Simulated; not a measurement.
# Run report: CH6AlN, molecular dynamics (part 1 of 3)

The run: molecular dynamics of CH6AlN. Method and program: RHF/def2-SVP.

It belongs to a series of runs on one base structure; here: dynamics from the last frame of an earlier run.

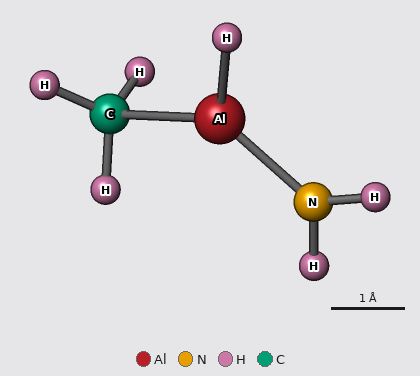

Fig. 1: The starting structure (ball-and-stick view, seen at a tilt). Sticks mark near contacts.

Input file
```yaml
crystal:
  periodic: [false, false, false]
  atoms:
    - { symbol: Al, position_ang: [0.012336, 0.027197, 0.064365] }
    - { symbol: "N", position_ang: [-0.001868, 0.021073, 1.794709] }
    - { symbol: H, position_ang: [-0.778557, 0.275432, 2.423911] }
    - { symbol: H, position_ang: [0.78711, -0.182288, 2.351033] }
    - { symbol: H, position_ang: [1.40389, -0.105848, -0.683145] }
    - { symbol: C, position_ang: [-1.737163, -0.023846, -1.005892] }
    - { symbol: H, position_ang: [-1.98448, -1.056695, -1.021844] }
    - { symbol: H, position_ang: [-2.366344, 0.53724, -0.340683] }
    - { symbol: H, position_ang: [-1.612602, 0.424201, -1.969893] }
basis:
  gaussian: { orbitals: def2-SVP }
hamiltonian:
  xc: hf
md:
  timestep: 0.25
  n_steps: 166
  ensemble: nve_milne
  temperature: 1000.0
  initial_velocities: maxwell_boltzmann
  seed: 743005
```

Run on 1 thread of Intel Xeon (Granite Rapids), 32 GiB of memory available, shared host.

Launch command:
```bash
dft run input.yaml --threads 1 --pin off --max-ram 2048MiB --backend cpu --events-out ev --progress --plain --runs-dir out
```

Output
```
Engine: dft, x86_64-unknown-linux-gnu
Functional definition: HF
  exchange = exact_x
  correlation = 0
817 factors; integrals over basis functions are off by at most 4.1e-4 eV
mean field evaluation 1: about -9183.3043 eV, gradient 3.8e1 eV
mean field evaluation 2: about -9183.3061 eV, gradient 3.8e1 eV
mean field evaluation 4: about -9186.7167 eV, gradient 2.7e0 eV
mean field evaluation 8: about -9186.7479 eV, gradient 3.5e-2 eV
mean field -9186.74790809 eV, -337.6067586208 hartree, gradient 2.1e-5 eV, S^2 0.000000; 0 other end points of the search recorded, 0 dependent functions left out
the calculation of the forces begins
reference -9186.74790809 eV, -337.6067586208 hartree; 16, 16 occupied and 60, 60 virtual orbitals, 817 factors
md step     0: t =     0.00 fs  T =  1000.0 K  F+E_penalty+E_count = -9186.74790809 eV  E_kin = 0.904820 eV  conserved = -9185.84308809 eV  (24 SCF iters)
these checks for a lower state are left out or cut short: starts, cluster_reference, orbital_swaps, neighbouring_geometries, increment
817 factors; integrals over basis functions are off by at most 4.1e-4 eV
mean field -9186.71476737 eV, -337.6055407220 hartree, gradient 1.2e-5 eV, S^2 0.000000; 0 other end points of the search recorded, 0 dependent functions left out
the calculation of the forces begins
reference -9186.71476737 eV, -337.6055407220 hartree; 16, 16 occupied and 60, 60 virtual orbitals, 817 factors
md step     1: t =     0.25 fs  T =   963.7 K  F+E_penalty+E_count = -9186.71476737 eV  E_kin = 0.871954 eV  conserved = -9185.84281323 eV  (22 SCF iters)
[... from here on the SCF iterations and repeated set-up lines of each step are left out, up to the last step ...]
md step     2: t =     0.50 fs  T =   898.5 K  F+E_penalty+E_count = -9186.65595943 eV  E_kin = 0.812952 eV  conserved = -9185.84300774 eV  (23 SCF iters)
md step     3: t =     0.75 fs  T =   813.5 K  F+E_penalty+E_count = -9186.57916671 eV  E_kin = 0.736096 eV  conserved = -9185.84307053 eV  (23 SCF iters)
md step     4: t =     1.00 fs  T =   720.2 K  F+E_penalty+E_count = -9186.49471369 eV  E_kin = 0.651685 eV  conserved = -9185.84302918 eV  (23 SCF iters)
md step     5: t =     1.25 fs  T =   631.1 K  F+E_penalty+E_count = -9186.41401267 eV  E_kin = 0.570990 eV  conserved = -9185.84302313 eV  (23 SCF iters)
md step     6: t =     1.50 fs  T =   557.6 K  F+E_penalty+E_count = -9186.34757744 eV  E_kin = 0.504518 eV  conserved = -9185.84305981 eV  (23 SCF iters)
md step     7: t =     1.75 fs  T =   508.3 K  F+E_penalty+E_count = -9186.30293984 eV  E_kin = 0.459896 eV  conserved = -9185.84304400 eV  (23 SCF iters)
md step     8: t =     2.00 fs  T =   486.6 K  F+E_penalty+E_count = -9186.28330318 eV  E_kin = 0.440261 eV  conserved = -9185.84304261 eV  (23 SCF iters)
md step     9: t =     2.25 fs  T =   490.9 K  F+E_penalty+E_count = -9186.28721938 eV  E_kin = 0.444189 eV  conserved = -9185.84302989 eV  (23 SCF iters)
md step    10: t =     2.50 fs  T =   515.5 K  F+E_penalty+E_count = -9186.30944798 eV  E_kin = 0.466405 eV  conserved = -9185.84304281 eV  (23 SCF iters)
md step    11: t =     2.75 fs  T =   552.3 K  F+E_penalty+E_count = -9186.34274338 eV  E_kin = 0.499699 eV  conserved = -9185.84304485 eV  (23 SCF iters)
md step    12: t =     3.00 fs  T =   593.1 K  F+E_penalty+E_count = -9186.37966244 eV  E_kin = 0.536667 eV  conserved = -9185.84299564 eV  (23 SCF iters)
md step    13: t =     3.25 fs  T =   631.0 K  F+E_penalty+E_count = -9186.41394810 eV  E_kin = 0.570912 eV  conserved = -9185.84303600 eV  (23 SCF iters)
md step    14: t =     3.50 fs  T =   661.2 K  F+E_penalty+E_count = -9186.44129665 eV  E_kin = 0.598251 eV  conserved = -9185.84304520 eV  (22 SCF iters)
md step    15: t =     3.75 fs  T =   681.3 K  F+E_penalty+E_count = -9186.45943079 eV  E_kin = 0.616447 eV  conserved = -9185.84298398 eV  (22 SCF iters)
md step    16: t =     4.00 fs  T =   690.5 K  F+E_penalty+E_count = -9186.46782561 eV  E_kin = 0.624789 eV  conserved = -9185.84303619 eV  (22 SCF iters)
md step    17: t =     4.25 fs  T =   689.9 K  F+E_penalty+E_count = -9186.46732025 eV  E_kin = 0.624273 eV  conserved = -9185.84304703 eV  (23 SCF iters)
md step    18: t =     4.50 fs  T =   681.6 K  F+E_penalty+E_count = -9186.45975741 eV  E_kin = 0.616768 eV  conserved = -9185.84298910 eV  (23 SCF iters)
md step    19: t =     4.75 fs  T =   668.3 K  F+E_penalty+E_count = -9186.44775367 eV  E_kin = 0.604718 eV  conserved = -9185.84303597 eV  (23 SCF iters)
md step    20: t =     5.00 fs  T =   653.7 K  F+E_penalty+E_count = -9186.43448832 eV  E_kin = 0.591444 eV  conserved = -9185.84304481 eV  (25 SCF iters)
md step    21: t =     5.25 fs  T =   641.5 K  F+E_penalty+E_count = -9186.42347347 eV  E_kin = 0.580471 eV  conserved = -9185.84300242 eV  (23 SCF iters)
md step    22: t =     5.50 fs  T =   635.7 K  F+E_penalty+E_count = -9186.41821789 eV  E_kin = 0.575183 eV  conserved = -9185.84303499 eV  (23 SCF iters)
md step    23: t =     5.75 fs  T =   639.5 K  F+E_penalty+E_count = -9186.42167040 eV  E_kin = 0.578630 eV  conserved = -9185.84304051 eV  (23 SCF iters)
md step    24: t =     6.00 fs  T =   655.0 K  F+E_penalty+E_count = -9186.43563262 eV  E_kin = 0.592612 eV  conserved = -9185.84302015 eV  (22 SCF iters)
md step    25: t =     6.25 fs  T =   682.2 K  F+E_penalty+E_count = -9186.46028924 eV  E_kin = 0.617257 eV  conserved = -9185.84303233 eV  (22 SCF iters)
md step    26: t =     6.50 fs  T =   719.4 K  F+E_penalty+E_count = -9186.49396548 eV  E_kin = 0.650933 eV  conserved = -9185.84303250 eV  (22 SCF iters)
md step    27: t =     6.75 fs  T =   763.0 K  F+E_penalty+E_count = -9186.53338411 eV  E_kin = 0.690348 eV  conserved = -9185.84303624 eV  (22 SCF iters)
md step    28: t =     7.00 fs  T =   808.3 K  F+E_penalty+E_count = -9186.57435025 eV  E_kin = 0.731325 eV  conserved = -9185.84302544 eV  (22 SCF iters)
md step    29: t =     7.25 fs  T =   850.5 K  F+E_penalty+E_count = -9186.61257690 eV  E_kin = 0.769555 eV  conserved = -9185.84302149 eV  (22 SCF iters)
md step    30: t =     7.50 fs  T =   885.8 K  F+E_penalty+E_count = -9186.64450813 eV  E_kin = 0.801457 eV  conserved = -9185.84305105 eV  (22 SCF iters)
md step    31: t =     7.75 fs  T =   911.6 K  F+E_penalty+E_count = -9186.66781469 eV  E_kin = 0.824795 eV  conserved = -9185.84302013 eV  (22 SCF iters)
md step    32: t =     8.00 fs  T =   926.5 K  F+E_penalty+E_count = -9186.68136493 eV  E_kin = 0.838349 eV  conserved = -9185.84301550 eV  (22 SCF iters)
md step    33: t =     8.25 fs  T =   930.4 K  F+E_penalty+E_count = -9186.68488320 eV  E_kin = 0.841816 eV  conserved = -9185.84306677 eV  (22 SCF iters)
md step    34: t =     8.50 fs  T =   923.3 K  F+E_penalty+E_count = -9186.67846358 eV  E_kin = 0.835444 eV  conserved = -9185.84302005 eV  (21 SCF iters)
md step    35: t =     8.75 fs  T =   905.4 K  F+E_penalty+E_count = -9186.66221930 eV  E_kin = 0.819204 eV  conserved = -9185.84301483 eV  (21 SCF iters)
md step    36: t =     9.00 fs  T =   876.8 K  F+E_penalty+E_count = -9186.63639439 eV  E_kin = 0.793321 eV  conserved = -9185.84307388 eV  (21 SCF iters)
md step    37: t =     9.25 fs  T =   838.7 K  F+E_penalty+E_count = -9186.60187251 eV  E_kin = 0.758850 eV  conserved = -9185.84302240 eV  (22 SCF iters)
md step    38: t =     9.50 fs  T =   793.4 K  F+E_penalty+E_count = -9186.56087885 eV  E_kin = 0.717859 eV  conserved = -9185.84301940 eV  (22 SCF iters)
md step    39: t =     9.75 fs  T =   745.3 K  F+E_penalty+E_count = -9186.51742367 eV  E_kin = 0.674355 eV  conserved = -9185.84306875 eV  (22 SCF iters)
md step    40: t =    10.00 fs  T =   700.7 K  F+E_penalty+E_count = -9186.47700526 eV  E_kin = 0.633972 eV  conserved = -9185.84303363 eV  (22 SCF iters)
md step    41: t =    10.25 fs  T =   665.9 K  F+E_penalty+E_count = -9186.44554461 eV  E_kin = 0.602510 eV  conserved = -9185.84303464 eV  (22 SCF iters)
md step    42: t =    10.50 fs  T =   646.1 K  F+E_penalty+E_count = -9186.42769839 eV  E_kin = 0.584645 eV  conserved = -9185.84305323 eV  (22 SCF iters)
md step    43: t =    10.75 fs  T =   643.4 K  F+E_penalty+E_count = -9186.42523225 eV  E_kin = 0.582186 eV  conserved = -9185.84304650 eV  (25 SCF iters)
md step    44: t =    11.00 fs  T =   655.7 K  F+E_penalty+E_count = -9186.43632242 eV  E_kin = 0.593277 eV  conserved = -9185.84304493 eV  (22 SCF iters)
md step    45: t =    11.25 fs  T =   677.3 K  F+E_penalty+E_count = -9186.45590069 eV  E_kin = 0.612880 eV  conserved = -9185.84302108 eV  (22 SCF iters)
md step    46: t =    11.50 fs  T =   700.6 K  F+E_penalty+E_count = -9186.47697572 eV  E_kin = 0.633931 eV  conserved = -9185.84304488 eV  (22 SCF iters)
md step    47: t =    11.75 fs  T =   717.7 K  F+E_penalty+E_count = -9186.49242738 eV  E_kin = 0.649386 eV  conserved = -9185.84304133 eV  (22 SCF iters)
md step    48: t =    12.00 fs  T =   722.2 K  F+E_penalty+E_count = -9186.49644581 eV  E_kin = 0.653453 eV  conserved = -9185.84299236 eV  (22 SCF iters)
md step    49: t =    12.25 fs  T =   709.9 K  F+E_penalty+E_count = -9186.48539190 eV  E_kin = 0.642351 eV  conserved = -9185.84304090 eV  (22 SCF iters)
md step    50: t =    12.50 fs  T =   679.7 K  F+E_penalty+E_count = -9186.45805542 eV  E_kin = 0.615015 eV  conserved = -9185.84304055 eV  (22 SCF iters)
md step    51: t =    12.75 fs  T =   632.7 K  F+E_penalty+E_count = -9186.41542453 eV  E_kin = 0.572437 eV  conserved = -9185.84298726 eV  (22 SCF iters)
md step    52: t =    13.00 fs  T =   571.7 K  F+E_penalty+E_count = -9186.36030970 eV  E_kin = 0.517269 eV  conserved = -9185.84304094 eV  (22 SCF iters)
md step    53: t =    13.25 fs  T =   501.7 K  F+E_penalty+E_count = -9186.29695347 eV  E_kin = 0.453912 eV  conserved = -9185.84304112 eV  (21 SCF iters)
md step    54: t =    13.50 fs  T =   428.5 K  F+E_penalty+E_count = -9186.23071082 eV  E_kin = 0.387715 eV  conserved = -9185.84299613 eV  (22 SCF iters)
md step    55: t =    13.75 fs  T =   358.9 K  F+E_penalty+E_count = -9186.16777056 eV  E_kin = 0.324732 eV  conserved = -9185.84303890 eV  (22 SCF iters)
md step    56: t =    14.00 fs  T =   300.3 K  F+E_penalty+E_count = -9186.11473810 eV  E_kin = 0.271699 eV  conserved = -9185.84303943 eV  (22 SCF iters)
md step    57: t =    14.25 fs  T =   259.8 K  F+E_penalty+E_count = -9186.07807418 eV  E_kin = 0.235062 eV  conserved = -9185.84301218 eV  (22 SCF iters)
md step    58: t =    14.50 fs  T =   243.5 K  F+E_penalty+E_count = -9186.06334074 eV  E_kin = 0.220305 eV  conserved = -9185.84303569 eV  (22 SCF iters)
md step    59: t =    14.75 fs  T =   255.6 K  F+E_penalty+E_count = -9186.07428502 eV  E_kin = 0.231249 eV  conserved = -9185.84303604 eV  (22 SCF iters)
md step    60: t =    15.00 fs  T =   297.4 K  F+E_penalty+E_count = -9186.11210169 eV  E_kin = 0.269072 eV  conserved = -9185.84302923 eV  (22 SCF iters)
md step    61: t =    15.25 fs  T =   366.9 K  F+E_penalty+E_count = -9186.17505113 eV  E_kin = 0.332023 eV  conserved = -9185.84302822 eV  (22 SCF iters)
md step    62: t =    15.50 fs  T =   459.2 K  F+E_penalty+E_count = -9186.25850697 eV  E_kin = 0.415480 eV  conserved = -9185.84302695 eV  (22 SCF iters)
md step    63: t =    15.75 fs  T =   566.4 K  F+E_penalty+E_count = -9186.35555372 eV  E_kin = 0.512513 eV  conserved = -9185.84304087 eV  (22 SCF iters)
md step    64: t =    16.00 fs  T =   679.5 K  F+E_penalty+E_count = -9186.45788341 eV  E_kin = 0.614867 eV  conserved = -9185.84301626 eV  (22 SCF iters)
md step    65: t =    16.25 fs  T =   788.8 K  F+E_penalty+E_count = -9186.55670203 eV  E_kin = 0.713686 eV  conserved = -9185.84301593 eV  (21 SCF iters)
md step    66: t =    16.50 fs  T =   884.7 K  F+E_penalty+E_count = -9186.64358445 eV  E_kin = 0.800535 eV  conserved = -9185.84304955 eV  (25 SCF iters)
md step    67: t =    16.75 fs  T =   959.4 K  F+E_penalty+E_count = -9186.71113315 eV  E_kin = 0.868125 eV  conserved = -9185.84300789 eV  (22 SCF iters)
md step    68: t =    17.00 fs  T =  1006.2 K  F+E_penalty+E_count = -9186.75345206 eV  E_kin = 0.910441 eV  conserved = -9185.84301086 eV  (22 SCF iters)
md step    69: t =    17.25 fs  T =  1020.7 K  F+E_penalty+E_count = -9186.76664210 eV  E_kin = 0.923584 eV  conserved = -9185.84305797 eV  (22 SCF iters)
md step    70: t =    17.50 fs  T =  1001.6 K  F+E_penalty+E_count = -9186.74931654 eV  E_kin = 0.906308 eV  conserved = -9185.84300814 eV  (22 SCF iters)
md step    71: t =    17.75 fs  T =   950.6 K  F+E_penalty+E_count = -9186.70315132 eV  E_kin = 0.860137 eV  conserved = -9185.84301453 eV  (22 SCF iters)
md step    72: t =    18.00 fs  T =   873.4 K  F+E_penalty+E_count = -9186.63335541 eV  E_kin = 0.790293 eV  conserved = -9185.84306291 eV  (22 SCF iters)
md step    73: t =    18.25 fs  T =   779.9 K  F+E_penalty+E_count = -9186.54873447 eV  E_kin = 0.705713 eV  conserved = -9185.84302149 eV  (22 SCF iters)
md step    74: t =    18.50 fs  T =   683.1 K  F+E_penalty+E_count = -9186.46110540 eV  E_kin = 0.618075 eV  conserved = -9185.84303081 eV  (22 SCF iters)
md step    75: t =    18.75 fs  T =   597.6 K  F+E_penalty+E_count = -9186.38377152 eV  E_kin = 0.540708 eV  conserved = -9185.84306367 eV  (22 SCF iters)
md step    76: t =    19.00 fs  T =   537.3 K  F+E_penalty+E_count = -9186.32916218 eV  E_kin = 0.486116 eV  conserved = -9185.84304610 eV  (22 SCF iters)
md step    77: t =    19.25 fs  T =   512.0 K  F+E_penalty+E_count = -9186.30627385 eV  E_kin = 0.463224 eV  conserved = -9185.84304983 eV  (22 SCF iters)
md step    78: t =    19.50 fs  T =   525.5 K  F+E_penalty+E_count = -9186.31855102 eV  E_kin = 0.475503 eV  conserved = -9185.84304785 eV  (22 SCF iters)
md step    79: t =    19.75 fs  T =   574.7 K  F+E_penalty+E_count = -9186.36307430 eV  E_kin = 0.520016 eV  conserved = -9185.84305798 eV  (23 SCF iters)
md step    80: t =    20.00 fs  T =   650.3 K  F+E_penalty+E_count = -9186.43145273 eV  E_kin = 0.588404 eV  conserved = -9185.84304847 eV  (22 SCF iters)
md step    81: t =    20.25 fs  T =   739.2 K  F+E_penalty+E_count = -9186.51187271 eV  E_kin = 0.668860 eV  conserved = -9185.84301234 eV  (23 SCF iters)
md step    82: t =    20.50 fs  T =   827.4 K  F+E_penalty+E_count = -9186.59167220 eV  E_kin = 0.748623 eV  conserved = -9185.84304938 eV  (23 SCF iters)
md step    83: t =    20.75 fs  T =   902.5 K  F+E_penalty+E_count = -9186.65964790 eV  E_kin = 0.816612 eV  conserved = -9185.84303624 eV  (22 SCF iters)
md step    84: t =    21.00 fs  T =   955.4 K  F+E_penalty+E_count = -9186.70747036 eV  E_kin = 0.864481 eV  conserved = -9185.84298959 eV  (22 SCF iters)
md step    85: t =    21.25 fs  T =   980.5 K  F+E_penalty+E_count = -9186.73025175 eV  E_kin = 0.887208 eV  conserved = -9185.84304423 eV  (22 SCF iters)
md step    86: t =    21.50 fs  T =   976.3 K  F+E_penalty+E_count = -9186.72644214 eV  E_kin = 0.883408 eV  conserved = -9185.84303399 eV  (22 SCF iters)
md step    87: t =    21.75 fs  T =   944.2 K  F+E_penalty+E_count = -9186.69735336 eV  E_kin = 0.854362 eV  conserved = -9185.84299094 eV  (23 SCF iters)
md step    88: t =    22.00 fs  T =   888.1 K  F+E_penalty+E_count = -9186.64661630 eV  E_kin = 0.803574 eV  conserved = -9185.84304222 eV  (23 SCF iters)
md step    89: t =    22.25 fs  T =   814.1 K  F+E_penalty+E_count = -9186.57964213 eV  E_kin = 0.736608 eV  conserved = -9185.84303434 eV  (25 SCF iters)
md step    90: t =    22.50 fs  T =   729.6 K  F+E_penalty+E_count = -9186.50315830 eV  E_kin = 0.660156 eV  conserved = -9185.84300279 eV  (23 SCF iters)
md step    91: t =    22.75 fs  T =   642.9 K  F+E_penalty+E_count = -9186.42471817 eV  E_kin = 0.581680 eV  conserved = -9185.84303768 eV  (23 SCF iters)
md step    92: t =    23.00 fs  T =   562.5 K  F+E_penalty+E_count = -9186.35203848 eV  E_kin = 0.509005 eV  conserved = -9185.84303372 eV  (23 SCF iters)
md step    93: t =    23.25 fs  T =   496.5 K  F+E_penalty+E_count = -9186.29224896 eV  E_kin = 0.449230 eV  conserved = -9185.84301889 eV  (23 SCF iters)
md step    94: t =    23.50 fs  T =   451.0 K  F+E_penalty+E_count = -9186.25106904 eV  E_kin = 0.408038 eV  conserved = -9185.84303112 eV  (23 SCF iters)
md step    95: t =    23.75 fs  T =   429.9 K  F+E_penalty+E_count = -9186.23203323 eV  E_kin = 0.389003 eV  conserved = -9185.84303072 eV  (23 SCF iters)
md step    96: t =    24.00 fs  T =   434.4 K  F+E_penalty+E_count = -9186.23609671 eV  E_kin = 0.393064 eV  conserved = -9185.84303314 eV  (23 SCF iters)
```

Timing: the run behind this (9 atoms in its input) needed 86 s of wall time on one thread of Intel Xeon 6975P-C (Granite Rapids). The machine was shared, and the program was a development build.
